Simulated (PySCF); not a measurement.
# CCl$_{3}$F: NMR shielding calculation

The run: NMR shielding calculation of CCl$_{3}$F (Trichloromonofluoromethane), SMILES FC(Cl)(Cl)Cl. Method and program: GIAO KT2/pcSseg-1 NMR shielding, non-relativistic, IEF-PCM dichloromethane (PySCF 2.14.0).

The geometry comes from this level: GFN2-xTB, MD frame at 12285 fs, 400 K. Figures and captions count atoms from 1; the log counts them from 0 in places.

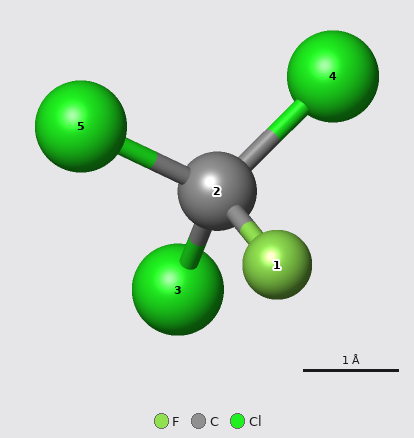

**Figure 1.** The structure as given in the input (ball-and-stick view, seen at a tilt; atoms are numbered from 1 in the order of the input).

### The input
```
{"job": {"kind": "nmr", "xc": "KT2", "basis": "pcSseg-1", "pop": false, "solvent": "dichloromethane"}, "charge": 0, "multiplicity": 1}
F     -0.579523     1.909551    -3.263533
C     -0.721312     0.706332    -2.611100
Cl    -2.145742     0.814260    -1.681702
Cl     0.708444     0.553564    -1.521216
Cl    -0.877898    -0.557728    -3.787724
```

The first line tells a small driver script what to run in PySCF; the rest is the geometry in Å.

Run on 1 CPU thread, shared host.

Command:
```bash
OMP_NUM_THREADS=1 python <driver script> task.json out
```

### Output
```
coarse grid: 7048 points
cycle   1  E = -1530.3945473093  dE =  7.506e-01  |g| = 8.452e-01  |ddm| = 2.234e+00
cycle   2  E = -1529.8646553015  dE =  5.299e-01  |g| = 1.900e+00  |ddm| = 1.690e+00
cycle   3  E = -1530.5251875546  dE = -6.605e-01  |g| = 1.073e-01  |ddm| = 1.219e+00
cycle   4  E = -1530.5270442657  dE = -1.857e-03  |g| = 4.226e-02  |ddm| = 1.481e-01
cycle   5  E = -1530.5274211710  dE = -3.769e-04  |g| = 4.768e-03  |ddm| = 4.145e-02
cycle   6  E = -1530.5274252958  dE = -4.125e-06  |g| = 2.592e-03  |ddm| = 5.054e-03
final grid: 58056 points
cycle   7  E = -1530.5996151259  dE = -9.342e-05  |g| = 3.654e-02  |ddm| = 4.302e-02
cycle   8  E = -1530.5990618625  dE =  5.533e-04  |g| = 6.107e-02  |ddm| = 6.169e-02
cycle   9  E = -1530.5997837398  dE = -7.219e-04  |g| = 1.040e-02  |ddm| = 4.662e-02
cycle  10  E = -1530.5998071378  dE = -2.340e-05  |g| = 1.191e-03  |ddm| = 9.122e-03
cycle  11  E = -1530.5998074339  dE = -2.960e-07  |g| = 3.801e-04  |ddm| = 1.367e-03
cycle  12  E = -1530.5998074614  dE = -2.755e-08  |g| = 3.804e-05  |ddm| = 3.390e-04
cycle  13  E = -1530.5998074616  dE = -2.424e-10  |g| = 1.185e-05  |ddm| = 3.982e-05
```

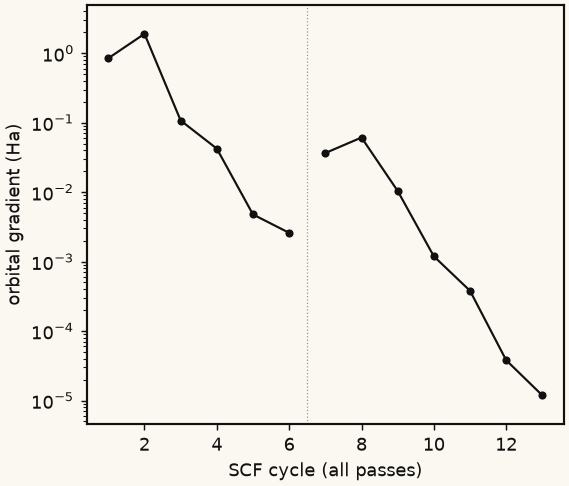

**Figure 2.** Convergence of the self-consistent field: orbital gradient against the SCF cycle. The dotted line marks the change from a coarse to the final integration grid. The first 6 cycles use a coarse grid, the final grid takes over at cycle 7, and the field converges after 13 cycles in all.

```
converged SCF energy = -1530.5998074616

GIAO shielding tensors (ppm)
atom      isotropic    diamagn.    paramagn.     s11        s22        s33       span
  0 F      116.400     469.261    -352.861     51.579     82.314    215.307    163.728
  1 C       38.907     244.971    -206.064     31.332     37.306     48.084     16.752
  2 Cl     405.740    1147.276    -741.536    118.843    209.562    888.815    769.972
  3 Cl     328.794    1148.201    -819.407     -3.200     29.783    959.800    963.000
  4 Cl     399.941    1145.231    -745.290    115.539    175.797    908.488    792.949
```

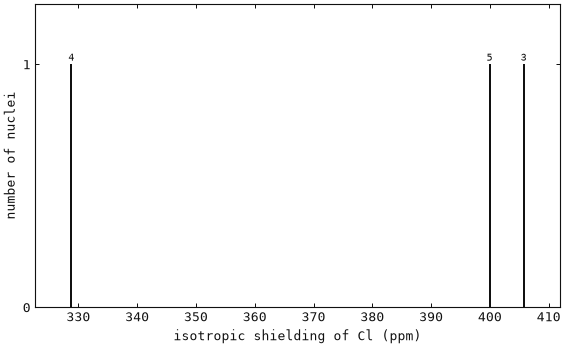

**Figure 3.** Isotropic shieldings of the chlorine nuclei in this fixed geometry, labelled by atom number; shielding grows to the right, so chemical shift grows to the left. The least shielded is Cl4 (328.8 ppm), the most shielded Cl3 (405.7 ppm).

### Results in brief

| quantity | value |
| --- | --- |
| outcome | converged |
| total energy | −1530.599807 hartree |
| HOMO | −7.84 eV |
| LUMO | −2.45 eV |
| dipole moment | 0.87 D |
| isotropic shielding, F | 116.4 ppm |
| isotropic shielding, C | 38.9 ppm |
| isotropic shielding, Cl | 328.8 to 405.7 ppm |
| wall time | 3.6 s |
| peak memory | 0.43 GiB |

Hardware: one thread of Arm Neoverse V2. The machine was shared with other jobs.
